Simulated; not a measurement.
**SnSb2C3: one candidate of a structure search**

The task: take a trial cell of SnSb2C3 to zero force and stress.

Computed with an electronic-structure code (DFT PBE, scalar-relativistic, plane waves, PAW, unless a step's input says otherwise).

2 further runs of the same task are left out: 1 that didn't finish, 1 set aside as unsound or not needed.

**1. The starting structure**

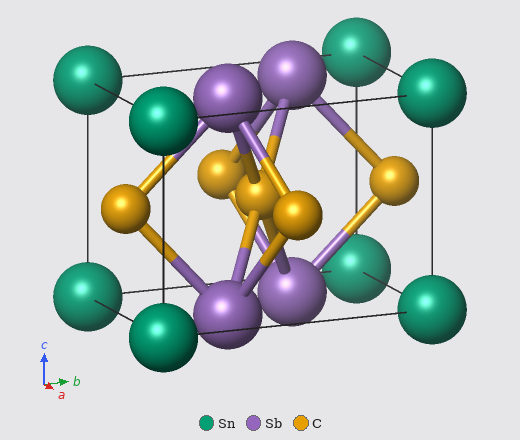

Start, viewed slightly off an axis; tin teal, antimony purple, carbon amber. Atoms on the faces are drawn again on the opposite ones.

As a file:

```xyz
6
Lattice="6.0712 0.0000 0.0000 -3.0356 5.2578 0.0000 0.0000 0.0000 3.6575" Properties=species:S:1:pos:R:3 pbc="T T T"
Sn    0.0000    0.0000    0.0000
Sb    0.0000    3.5052    0.0000
Sb    3.0356    1.7526    0.0000
C     3.0356    0.0000    1.8287
C     1.5178    2.6289    1.8287
C    -1.5178    2.6289    1.8287
```

Recipe of the guess: species swapped into a database cell of HoCo3B2 (P6/mmm, No. 191), with Sn on the Ho sites, C on the Co sites and Sb on the B sites. Its size is a rough estimate.

**2. The guess as it stands, on a coarse mesh**

Contents of input.yaml:

```yaml
crystal:
  lattice:
    - [6.07117368, 0.0, 0.0]
    - [-3.03558684, 5.25779064, 0.0]
    - [0.0, 0.0, 3.65746335]
  atoms:
    - { symbol: Sn, position: [0.0, 0.0, 0.0] }
    - { symbol: Sb, position: [0.33333333, 0.66666667, 0.0] }
    - { symbol: Sb, position: [0.66666667, 0.33333333, 0.0] }
    - { symbol: C, position: [0.5, 0.0, 0.5] }
    - { symbol: C, position: [0.5, 0.5, 0.5] }
    - { symbol: C, position: [0.0, 0.5, 0.5] }
basis:
  ecutwfc: 420
kpoints:
  mp_grid: { grid: [3, 3, 6] }
hamiltonian:
  xc: pbe
scf:
  occupations: { method: gaussian, width: 0.1 }
  lower_state_search: "off"
output:
  forces: true
  stress: true
  eigenvalues: true
```

The run is started by

```bash
> dft run input.yaml --threads 1 --pin off --max-ram 2048MiB --backend cpu --events-out ev --progress --plain --runs-dir out
```

Log (excerpt; [...] marks lines left out):

```text
[...]
SCF converged after 8 iterations
Free energy (F): -19732.775512 eV
[...]
E sigma→0 (E₀):  -19732.762178 eV
Entropy (-TS):   -0.026668 eV (-4.445 meV/atom)
Fermi energy:    9.108551 eV
[...]
--- Forces (eV/Å), atoms counted from 1 ---
  atom   1  Sn     0.00000000     0.00000000     0.00000000
  atom   2  Sb     0.00000000    -0.00000000    -0.00000000
  atom   3  Sb    -0.00000000     0.00000000     0.00000000
  atom   4  C      0.00000000    -0.00000000     0.00000000
  atom   5  C      0.00000000     0.00000000     0.00000000
  atom   6  C      0.00000000     0.00000000     0.00000000
[...]
--- Stress (GPa, compression-positive) ---
       -4.184198       0.000000       0.000000
        0.000000      -4.184198      -0.000000
        0.000000      -0.000000     -22.549834
  P = ⅓ Tr σ = -10.3061 GPa (-103.061 kbar)
--- Band table (eV; the first three rows and the last of 12) ---
[...]
```

Wall time 3.1 s (1 thread of Arm Neoverse V2, shared host); peak memory 0.37 GiB.

Read-out: pressure -10.3 GPa, largest force 0.00 eV/Å, gap on this mesh none (metal). A cheap, loose relaxation comes first.

**3. Rough relaxation on the coarse mesh**

Edit input.yaml of step 2 so:

```diff
@@ -25 +25,6 @@
   eigenvalues: true
+relax:
+  adjacent_minimum: "off"
+  f_tol: 0.04
+  max_steps: 70
+  cell: { stress_tol: 0.4 }
```

The run is started by

```bash
> dft run input.yaml --threads 1 --pin off --max-ram 2048MiB --backend cpu --events-out ev --progress --plain --runs-dir out
```

Log:

```text
Warning: RAYON_NUM_THREADS=1 ignored (pool sized by the plan → 1); use --threads N
Engine: dft, aarch64-unknown-linux-gnu
Pseudopotentials: kind: paw
Pseudopotential: Sn, paw, valence charge 14, recommended cutoff 420 eV (normal), Sn.paw
Pseudopotential: Sb, paw, valence charge 15, recommended cutoff 420 eV (normal), Sb.paw
Pseudopotential: C, paw, valence charge 4, recommended cutoff 420 eV (normal), C.paw
Functional definition: PBE
  parameter kappa = 0.804
  parameter beta = 0.06672455060314922
  exchange = pbe_x(kappa = kappa, mu = beta*pi^2/3)
  correlation = pbe_c(beta = beta)
Crystal: 6 atoms, lattice volume = 116.750 Å³
Basis set: ecut = 420 eV, 2275 PW (Γ), exchange–correlation on 90×90×50 points (8 copies of the dense FFT grid, shifted against one another)
Bands: 34, of which v1, the nominal top of the filled ones, is band 28 counted from 1 (27 counted from 0)
Symmetry: 24 space group operations
Space group: P6/mmm (ITA 191), of the structure as read, at distance tolerance 4.9e-5 Å
k-points: 12 of 54
Non-local potential: Sn, projectors of the file, l = 0: 2, l = 1: 2, l = 2: 2, l = 3: 2
Non-local potential: Sb, projectors of the file, l = 0: 2, l = 1: 2, l = 2: 2, l = 3: 2
Non-local potential: C, projectors of the file, l = 0: 2, l = 1: 2, l = 2: 1
PAW form: soft (Blöchl's): semilocal exchange-correlation on the pseudo side does not see the compensation charge
PAW one-centre angular grid: Sn, 590 points (default); XC on 64 Gauss nodes
PAW one-centre angular grid: Sb, 590 points (default); XC on 64 Gauss nodes
PAW one-centre angular grid: C, 110 points (default); XC on 64 Gauss nodes
Initial density: superposition of atomic densities (neutral atoms: chi_scale 0, normalization atom), corrected by the library's trained network
Initial wavefunctions: pseudopotential atomic-orbital guess
Functional: x = pbe(κ = 0.804, μ = 0.2195149727645171), c = pbe(β = 0.06672455060314922)
SCF iter   1: F=—  HF=-19732.783507 eV  |F-HF|=—  |Δ(HF+E_count)|=         —  Δρ=4.04e-3  dr2=3.05e-2  ethr=1.77e-3  ⟨swp⟩=6.0  Hψ=1667  notcnv=0
preconditioner: auto → Kerker (q_TF=auto, 2.414 Å⁻¹)  [metal: Δε(μ)=0.043 eV  Ē_g=6.866 eV  σ=0.100 eV  W_gap=0.24  n_scr=32 (ndim 8)  ℏωp=17.5 eV  f_vac=0.000  D(μ)=4.98/eV (n_scr^D=44)]
SCF iter   2: F=—  HF=-19732.778478 eV  |F-HF|=—  |Δ(HF+E_count)|=   5.03e-3  Δρ=2.45e-3  dr2=1.34e-2  ethr=5.45e-5  ⟨swp⟩=1.2  Hψ=507  notcnv=0
SCF iter   3: F=—  HF=-19732.775827 eV  |F-HF|=—  |Δ(HF+E_count)|=   2.65e-3  Δρ=7.30e-4  dr2=5.49e-4  ethr=2.38e-5  ⟨swp⟩=2.0  Hψ=550  notcnv=0
SCF iter   4: F=—  HF=-19732.775561 eV  |F-HF|=—  |Δ(HF+E_count)|=   2.66e-4  Δρ=3.58e-4  dr2=1.33e-4  ethr=9.81e-7  ⟨swp⟩=2.0  Hψ=679  notcnv=0
SCF iter   5: F=—  HF=-19732.775545 eV  |F-HF|=—  |Δ(HF+E_count)|=   1.61e-5  Δρ=1.16e-4  dr2=1.14e-5  ethr=2.37e-7  ⟨swp⟩=2.0  Hψ=731  notcnv=0
SCF iter   6: F=—  HF=-19732.775512 eV  |F-HF|=—  |Δ(HF+E_count)|=   3.31e-5  Δρ=3.53e-5  dr2=1.57e-6  ethr=2.04e-8  ⟨swp⟩=2.0  Hψ=700  notcnv=0
SCF iter   7: F=—  HF=-19732.775512 eV  |F-HF|=—  |Δ(HF+E_count)|=   3.19e-7  Δρ=8.25e-6  dr2=1.04e-7  ethr=2.81e-9  ⟨swp⟩=2.0  Hψ=729  notcnv=0
SCF iter   8: F=-19732.775512 eV  HF=-19732.775512 eV  |F-HF|=2.82e-9  |Δ(HF+E_count)|=   2.62e-8  Δρ=2.99e-6  dr2=6.96e-9  ethr=1.79e-10  ⟨swp⟩=7.2  Hψ=1556  notcnv=0
SCF 1 converged in 8 iterations: F = -19732.775512 eV  dr2 = 6.96e-9
relax step   1: F+E_penalty+E_count = -19732.77551172 eV  Δ(F+E_penalty+E_count) = +0.000e0 eV  max|allowed force component| = 2.930e-17 eV/Å  Δτ_max = 0.0000 Å  P = -10.306 GPa  Ω = 116.750 Å³  (8 SCF iters, dr2 threshold 1.00e-7 eV, accepted)
Crystal: 6 atoms, lattice volume = 109.426 Å³
Basis set: ecut = 420 eV, 2165 PW (Γ), exchange–correlation on 90×90×50 points (8 copies of the dense FFT grid, shifted against one another)
Initial density: handed on by an earlier stage of this run
Initial wavefunctions: those handed on with the density
iter 1 solved again at ethr=5.15e-4 eV; its pass at ethr=3.10e-3 eV (dr2=2.89e-1 eV) is discarded
SCF iter   1: F=—  HF=-19733.631669 eV  |F-HF|=—  |Δ(HF+E_count)|=         —  Δρ=1.24e-2  dr2=2.97e-1  ethr=5.15e-4  ⟨swp⟩=1.0  Hψ=2103  notcnv=0
preconditioner: auto → Kerker (q_TF=auto, 2.440 Å⁻¹)  [metal: Δε(μ)=0.089 eV  Ē_g=7.226 eV  σ=0.100 eV  W_gap=0.47  n_scr=32 (ndim 8)  ℏωp=18.1 eV  f_vac=0.000  D(μ)=2.71/eV (n_scr^D=14)]
SCF iter   2: F=—  HF=-19733.589634 eV  |F-HF|=—  |Δ(HF+E_count)|=   4.20e-2  Δρ=6.03e-3  dr2=7.26e-2  ethr=5.15e-4  ⟨swp⟩=1.5  Hψ=419  notcnv=0
SCF iter   3: F=—  HF=-19733.576720 eV  |F-HF|=—  |Δ(HF+E_count)|=   1.29e-2  Δρ=1.04e-3  dr2=1.26e-3  ethr=1.30e-4  ⟨swp⟩=2.0  Hψ=513  notcnv=0
SCF iter   4: F=—  HF=-19733.576612 eV  |F-HF|=—  |Δ(HF+E_count)|=   1.08e-4  Δρ=2.79e-4  dr2=1.51e-4  ethr=2.26e-6  ⟨swp⟩=2.0  Hψ=550  notcnv=0
SCF iter   5: F=—  HF=-19733.576578 eV  |F-HF|=—  |Δ(HF+E_count)|=   3.35e-5  Δρ=7.31e-5  dr2=7.64e-6  ethr=2.69e-7  ⟨swp⟩=2.2  Hψ=512  notcnv=0
SCF iter   6: F=—  HF=-19733.576578 eV  |F-HF|=—  |Δ(HF+E_count)|=   3.28e-7  Δρ=2.18e-5  dr2=8.51e-7  ethr=1.07e-9  ⟨swp⟩=7.5  Hψ=1845  notcnv=0
SCF iter   7: F=-19733.576578 eV  HF=-19733.576578 eV  |F-HF|=5.91e-8  |Δ(HF+E_count)|=   1.16e-7  Δρ=6.27e-6  dr2=9.90e-8  ethr=1.07e-9  ⟨swp⟩=5.5  Hψ=1436  notcnv=0
SCF 2 converged in 7 iterations: F = -19733.576578 eV  dr2 = 9.90e-8
relax step   2: F+E_penalty+E_count = -19733.57657753 eV  Δ(F+E_penalty+E_count) = -8.011e-1 eV  max|allowed force component| = 2.621e-17 eV/Å  Δτ_max = 0.0000 Å  P = -7.629 GPa  Ω = 109.426 Å³  energy of the carried Pulay correction = +6.488e-3 eV  (7 SCF iters, dr2 threshold 6.00e-7 eV, accepted)
Crystal: 6 atoms, lattice volume = 103.367 Å³
Basis set: ecut = 420 eV, 2033 PW (Γ), exchange–correlation on 90×90×50 points (8 copies of the dense FFT grid, shifted against one another)
iter 1 solved again at ethr=5.23e-4 eV; its pass at ethr=3.10e-3 eV (dr2=2.93e-1 eV) is discarded
SCF iter   1: F=—  HF=-19734.137626 eV  |F-HF|=—  |Δ(HF+E_count)|=         —  Δρ=1.27e-2  dr2=2.99e-1  ethr=5.23e-4  ⟨swp⟩=1.0  Hψ=2144  notcnv=0
preconditioner: auto → Kerker (q_TF=auto, 2.463 Å⁻¹)  [metal: Δε(μ)=0.031 eV  Ē_g=12.041 eV  σ=0.100 eV  W_gap=0.17  n_scr=32 (ndim 8)  ℏωp=21.9 eV  f_vac=0.000  D(μ)=4.46/eV (n_scr^D=32)]
SCF iter   2: F=—  HF=-19734.099516 eV  |F-HF|=—  |Δ(HF+E_count)|=   3.81e-2  Δρ=6.30e-3  dr2=6.94e-2  ethr=5.23e-4  ⟨swp⟩=1.2  Hψ=410  notcnv=0
SCF iter   3: F=—  HF=-19734.088045 eV  |F-HF|=—  |Δ(HF+E_count)|=   1.15e-2  Δρ=9.41e-4  dr2=9.34e-4  ethr=1.24e-4  ⟨swp⟩=2.0  Hψ=498  notcnv=0
SCF iter   4: F=—  HF=-19734.088124 eV  |F-HF|=—  |Δ(HF+E_count)|=   7.86e-5  Δρ=2.28e-4  dr2=8.49e-5  ethr=1.67e-6  ⟨swp⟩=2.1  Hψ=539  notcnv=0
SCF iter   5: F=—  HF=-19734.088121 eV  |F-HF|=—  |Δ(HF+E_count)|=   2.39e-6  Δρ=5.83e-5  dr2=3.95e-6  ethr=1.52e-7  ⟨swp⟩=2.5  Hψ=576  notcnv=0
SCF iter   6: F=-19734.088121 eV  HF=-19734.088122 eV  |F-HF|=2.69e-7  |Δ(HF+E_count)|=   5.17e-7  Δρ=1.73e-5  dr2=4.12e-7  ethr=1.07e-9  ⟨swp⟩=7.3  Hψ=1900  notcnv=0
SCF 3 converged in 6 iterations: F = -19734.088121 eV  dr2 = 4.12e-7
relax step   3: F+E_penalty+E_count = -19734.08812142 eV  Δ(F+E_penalty+E_count) = -5.115e-1 eV  max|allowed force component| = 9.252e-18 eV/Å  Δτ_max = 0.0000 Å  P = -4.059 GPa  Ω = 103.367 Å³  energy of the carried Pulay correction = +1.221e-2 eV  (6 SCF iters, dr2 threshold 6.00e-7 eV, accepted)
[... 12 lines left out ...]
relax step   4: F+E_penalty+E_count = -19734.14464817 eV  Δ(F+E_penalty+E_count) = -5.653e-2 eV  max|allowed force component| = 3.932e-17 eV/Å  Δτ_max = 0.0000 Å  P = +2.650 GPa  Ω = 95.382 Å³  energy of the carried Pulay correction = +2.010e-2 eV  (6 SCF iters, dr2 threshold 6.00e-7 eV, accepted)
[... 11 lines left out ...]
relax step   5: F+E_penalty+E_count = -19734.17176171 eV  Δ(F+E_penalty+E_count) = -2.711e-2 eV  max|allowed force component| = 7.951e-18 eV/Å  Δτ_max = 0.0000 Å  P = +0.566 GPa  Ω = 98.310 Å³  energy of the carried Pulay correction = +1.716e-2 eV  (6 SCF iters, dr2 threshold 6.00e-7 eV, accepted)
[... 11 lines left out ...]
relax step   6: F+E_penalty+E_count = -19734.17253347 eV  Δ(F+E_penalty+E_count) = -7.718e-4 eV  max|allowed force component| = 3.012e-17 eV/Å  Δτ_max = 0.0000 Å  P = +0.009 GPa  Ω = 98.969 Å³  energy of the carried Pulay correction = +1.651e-2 eV  (6 SCF iters, dr2 threshold 6.00e-7 eV, accepted)
Basis set: ecut = 420 eV, 1943 PW (Γ), exchange–correlation on 80×80×48 points (8 copies of the dense FFT grid, shifted against one another)
Initial wavefunctions: pseudopotential atomic-orbital guess (no wavefunctions were taken with the density)
iter 1 solved again at ethr=3.44e-7 eV; its pass at ethr=3.10e-3 eV (dr2=1.93e-4 eV) is discarded
SCF iter   1: F=—  HF=-19734.162866 eV  |F-HF|=—  |Δ(HF+E_count)|=         —  Δρ=2.90e-4  dr2=2.08e-5  ethr=3.44e-7  ⟨swp⟩=2.8  Hψ=2626  notcnv=0
preconditioner: auto → Kerker (q_TF=auto, 2.481 Å⁻¹)  [metal: Δε(μ)=0.012 eV  Ē_g=12.274 eV  σ=0.100 eV  W_gap=0.07  n_scr=32 (ndim 8)  ℏωp=22.4 eV  f_vac=0.000  D(μ)=8.10/eV (n_scr^D=98)]
SCF iter   2: F=—  HF=-19734.162869 eV  |F-HF|=—  |Δ(HF+E_count)|=   3.28e-6  Δρ=1.52e-4  dr2=3.79e-6  ethr=3.72e-8  ⟨swp⟩=1.9  Hψ=503  notcnv=0
SCF iter   3: F=—  HF=-19734.162883 eV  |F-HF|=—  |Δ(HF+E_count)|=   1.38e-5  Δρ=1.76e-5  dr2=8.59e-8  ethr=6.77e-9  ⟨swp⟩=2.0  Hψ=569  notcnv=0
iter 4 did not close the SCF: its close was put off for the readings that it lacked (scf_convergence_deferred on its scf_iter line)
SCF iter   4: F=-19734.162883 eV  HF=-19734.162883 eV  |F-HF|=1.32e-9  |Δ(HF+E_count)|=   1.65e-7  Δρ=1.48e-6  dr2=2.60e-9  ethr=1.53e-10  ⟨swp⟩=2.0  Hψ=589  notcnv=0
iter 5 did not close the SCF: its close was put off for the readings that it lacked (scf_convergence_deferred on its scf_iter line)
SCF iter   5: F=-19734.162883 eV  HF=-19734.162883 eV  |F-HF|=1.96e-10  |Δ(HF+E_count)|=  5.09e-11  Δρ=5.50e-7  dr2=3.53e-10  ethr=4.63e-12  ⟨swp⟩=2.2  Hψ=708  notcnv=0
SCF iter   6: F=-19734.162883 eV  HF=-19734.162883 eV  |F-HF|=1.46e-11  |Δ(HF+E_count)|=  3.27e-11  Δρ=1.55e-7  dr2=3.48e-11  ethr=1.00e-12  ⟨swp⟩=2.2  Hψ=1197  notcnv=0
SCF 7 converged in 6 iterations: F = -19734.162883 eV  dr2 = 3.48e-11
relax step   7: F+E_penalty+E_count = -19734.16288324 eV  Δ(F+E_penalty+E_count) = +9.650e-3 eV  max|allowed force component| = 2.954e-17 eV/Å  Δτ_max = 0.0000 Å  P = -0.058 GPa  Ω = 98.969 Å³  stress off target by 7.43e-2 GPa  SCF on the basis re-selected at this cell (its energy is not comparable with the rows above)  (6 SCF iters)
basis re-selected at this cell: Δ(F+E_penalty+E_count) = +9.650e-3 eV, ΔP = -0.067 GPa vs the last step (what re-selecting the basis moved, of the pressure what is left beyond the Pulay correction that the steps carried, after the strain that the cell walked since its last selection, with what the two solves' SCF thresholds leave and, on support functions, any second-order correction that the steps lacked; it is no measure of the basis error at this ecutwfc). The dense FFT grid was sized anew with the basis: this SCF ran on 40×40×24 points, the steps before it on 45×45×25, so part of this shift can come from that change (see relax.cell in the input reference). This SCF's stress stands 7.43e-2 GPa from its target on what of the cell is left free (relax.cell.stress_tol is 4.00e-1 GPa) and its largest allowed force component is 2.95e-17 eV/Å (relax.f_tol is 4.00e-2 eV/Å): within both
SCF converged after 6 iterations
Free energy (F): -19734.162883 eV
Harris-Foulkes:  -19734.162883 eV  (|F-HF|=1.46e-11)
Internal energy: -19734.122408 eV  (E = F + TS)
E sigma→0 (E₀):  -19734.142645 eV
Entropy (-TS):   -0.040476 eV (-6.746 meV/atom)
Fermi energy:    11.413416 eV
--- Per-component energies (eV) ---
  E_band       = -318.847087
  E_kinetic    = 846.295128
  E_local      = -3965.255963  (includes V_loc(G=0)·N_el)
  E_nonlocal   = 779.682153
  E_hartree    = 1922.257503
  E_xc         = -799.845408
  E_vxc        = -462.094078  (∫ρ·V_xc dr)
  E_paw        = -13582.657587  (= ΣΔE_a)
  E_vpaw       = -1361.989060  (= ΣTr[D̂ρ^β])
  E_aug_tail   = 0.000007  (compensation charges beyond the density's cutoff)
  E_ewald      = -4934.598241
  E_smearing   = -0.040476  (= −TS)
  E_closure    = -0.000000  (closes the sum)
  Σ components = -19734.162883   (vs F -19734.162883, Δ=0.00e0)
--- Forces (eV/Å), atoms counted from 1 ---
  atom   1  Sn     0.00000000     0.00000000     0.00000000
  atom   2  Sb     0.00000000     0.00000000    -0.00000000
  atom   3  Sb     0.00000000    -0.00000000     0.00000000
  atom   4  C      0.00000000     0.00000000     0.00000000
  atom   5  C      0.00000000     0.00000000     0.00000000
  atom   6  C     -0.00000000     0.00000000     0.00000000
  max |Σ_I F_I| component: 1.45e-19 eV/Å
--- Stress (GPa, compression-positive) ---
       -0.074319       0.000000       0.000000
       -0.000000      -0.074319      -0.000000
        0.000000      -0.000000      -0.026297
  P = ⅓ Tr σ = -0.0583 GPa (-0.583 kbar)
--- Band table (eV; the first three rows and the last of 12) ---
  k-point 0: bands = ["-18.0617", "-18.0418", "-18.0254", "-18.0254", "-17.9998", "-17.9998", "-17.9692", "-17.9692", "-17.9507", "-17.9507", "-10.5475", "-10.4423", "-10.4423", "-10.3731", "-10.3731", "-3.6407", "0.3352", "0.7199", "0.7199", "3.8752", "5.9146", "5.9146", "8.6404", "9.9638", "10.6273", "10.6273", "11.3842", "11.3842", "11.9820", "14.2105", "14.2105", "14.6414", "14.6414", "15.2355"]
  k-point 1: bands = ["-18.0300", "-18.0241", "-18.0241", "-18.0090", "-17.9984", "-17.9984", "-17.9825", "-17.9825", "-17.9631", "-17.9631", "-10.4921", "-10.4401", "-10.4401", "-10.3919", "-10.3919", "-3.2530", "0.7505", "1.0491", "1.0491", "4.2169", "5.8705", "6.3346", "6.3346", "9.5424", "9.5424", "10.9201", "10.9201", "10.9392", "12.1403", "12.2757", "14.0255", "14.0255", "15.1005", "15.7225"]
  k-point 2: bands = ["-18.0217", "-18.0217", "-18.0089", "-18.0089", "-17.9956", "-17.9956", "-17.9875", "-17.9875", "-17.9664", "-17.9432", "-10.4357", "-10.4357", "-10.4293", "-10.4293", "-10.3805", "-2.0962", "1.9345", "1.9345", "2.0119", "2.5600", "5.5028", "7.1026", "7.1026", "7.1516", "7.5488", "7.5488", "11.4230", "11.6119", "11.6119", "12.0015", "12.0015", "12.4899", "14.2414", "16.9450"]
  k-point 11: bands = ["-18.0318", "-18.0251", "-18.0116", "-18.0116", "-18.0091", "-18.0091", "-17.9979", "-17.9816", "-17.9200", "-17.9200", "-10.4481", "-10.4481", "-10.4331", "-10.4331", "-10.3235", "0.4860", "0.4860", "1.5822", "1.5822", "2.5584", "4.5019", "7.3134", "7.5094", "7.5094", "8.0144", "9.3216", "9.3216", "11.1406", "11.1451", "11.1451", "12.1917", "13.4689", "13.4689", "13.7278"]
--- Relaxed structure (6 steps of the walk, 6 accepted, 1 SCFs on fresh bases) ---
  F+E_penalty+E_count = -19734.16288324 eV   max|allowed force component| = 2.954e-17 eV/Å   (the final SCF, on the basis selected at the relaxed cell)
  cell:  # Å, volume = 98.9685 Å³
    - [5.973388180690228, 1.1762471894862788e-33, 0.0]
    - [-2.986694090345114, 5.173105911143448, -1.3662014229558865e-17]
    - [0.0, -9.50367174431158e-18, 3.2027635785301065]
  atoms:
    - { symbol: Sn, position: [-7.034618241858936e-36, -4.0064088157393717e-35, 3.65677307544015e-36] }
    - { symbol: Sb, position: [0.33333333333333326, 0.6666666666666665, 0.0] }
    - { symbol: Sb, position: [0.6666666666666666, 0.33333333333333326, 0.0] }
    - { symbol: C, position: [0.5, -1.925929944387236e-34, 0.49999999999999994] }
    - { symbol: C, position: [0.5, 0.49999999999999994, 0.49999999999999994] }
    - { symbol: C, position: [-2.729629293770038e-17, 0.49999999999999994, 0.49999999999999994] }
```

Run time: 20 s. Hardware: 1 thread of Arm Neoverse V2, shared host; peak memory 0.39 GiB.

Relaxation path:

| step | energy from step 1 (eV/cell) | largest force component (eV/Å) | pressure (GPa) | volume (Å³) |
| --- | --- | --- | --- | --- |
| 1 | 0.0000 | 0.0000 | -10.31 | 116.75 |
| 2 | -0.8011 | 0.0000 | -7.63 | 109.43 |
| 3 | -1.3126 | 0.0000 | -4.06 | 103.37 |
| 4 | -1.3691 | 0.0000 | 2.65 | 95.38 |
| 5 | -1.3963 | 0.0000 | 0.57 | 98.31 |
| 6 | -1.3970 | 0.0000 | 0.01 | 98.97 |
| 7 | -1.3874 | 0.0000 | -0.06 | 98.97 |

Step 1 is the start. Step 7 repeats the geometry before it on a plane-wave basis chosen anew for that cell, so its energy need not be comparable with the rows above.

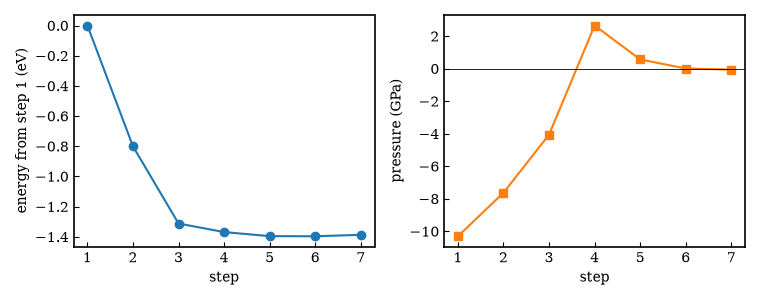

Energy and pressure along the relaxation.

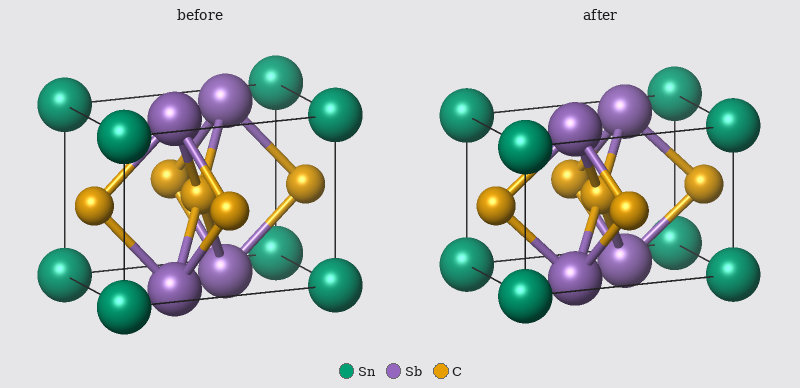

The structure before (left) and after (right) the relaxation, drawn at the same scale.

|  | before | after | change |
| --- | --- | --- | --- |
| a (Å) | 6.071 | 5.973 | -1.6 % |
| b (Å) | 6.071 | 5.973 | -1.6 % |
| c (Å) | 3.657 | 3.203 | -12.4 % |
| volume (Å³/atom) | 19.46 | 16.49 | -15.2 % |
| shortest distance (Å) | 2.533 | 2.353 | -7.1 % |
| space group (0.01 Å) | P6/mmm | P6/mmm | same |

Forces and stress were held to the start's 24 operations: a distortion of lower symmetry was not tested.

[end of part 1 of 3]
